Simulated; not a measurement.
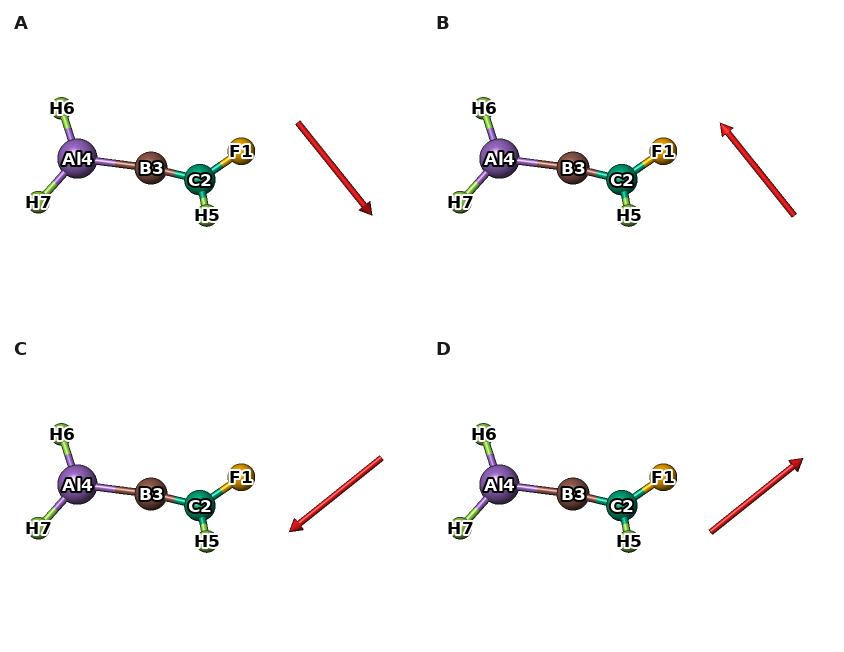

The same molecule four times, each with an arrow. Computed geometry: PBE0-D4/def2-TZVP optimisation. No frequency run is at hand to confirm it as a minimum. Level of theory: RKS PBE0-D4/def2-TZVP.

> Which arrow points along the dipole moment, from the negative to the positive end?

C. The dipole moment is 1.12 D; it points from the side of F1 to the side of H7 (the outermost atoms at the two ends).

Timing: the PBE0-D4/def2-TZVP run behind this (7 atoms in its input) took 17 s of wall time on 2 threads of Arm Neoverse V2. The host was shared, and the program was a development build.
